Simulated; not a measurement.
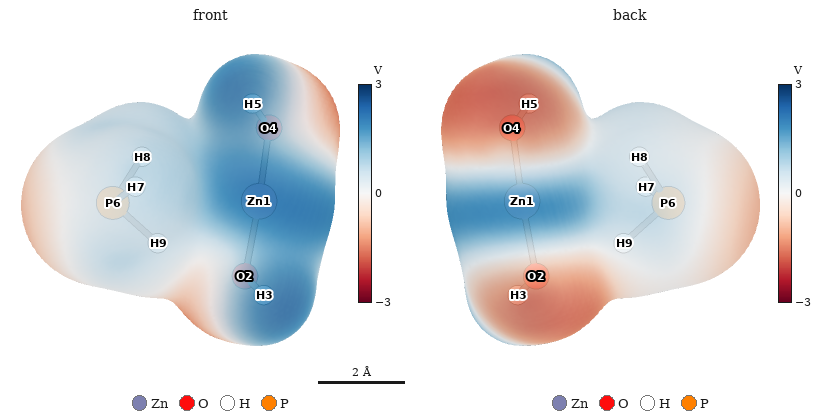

*H$_{2}$O$_{2}$Zn···PH$_{3}$. The electrostatic potential painted on the density surface at 0.002 e/bohr³, seen from the front and from behind; red is negative and blue positive.*

These are results of an electronic-structure code, RKS PBE-D4/def2-SVP, not measurements.

```yaml
atoms:
  - { symbol: Zn, position_ang: [-0.2473, -0.0387, 0.1113] }
  - { symbol: O, position_ang: [-0.3682, 0.2922, 1.8687] }
  - { symbol: H, position_ang: [-0.9935, -0.3029, 2.3279] }
  - { symbol: O, position_ang: [-0.0006, -0.0557, -1.6552] }
  - { symbol: H, position_ang: [0.4287, -0.8835, -1.9409] }
  - { symbol: P, position_ang: [2.9709, -0.8422, 1.1932] }
  - { symbol: H, position_ang: [2.3927, -2.1479, 0.9651] }
  - { symbol: H, position_ang: [2.6633, -0.3926, -0.1524] }
  - { symbol: H, position_ang: [1.7550, -0.3213, 1.7521] }
```

Describe the electrostatic potential map.

Answer. The most negative region (about −1.8 V) lies over O4, the most positive (about +2.1 V) over Zn1 and H3. O4 is a likely acceptor of a hydrogen bond.

A run of the PBE-D4/def2-SVP relaxation behind this (9 atoms in its input) needed 17 s of wall time on 2 threads of Arm Neoverse V1, with a peak memory of 0.14 GiB. The host was shared, and the program was a development build.
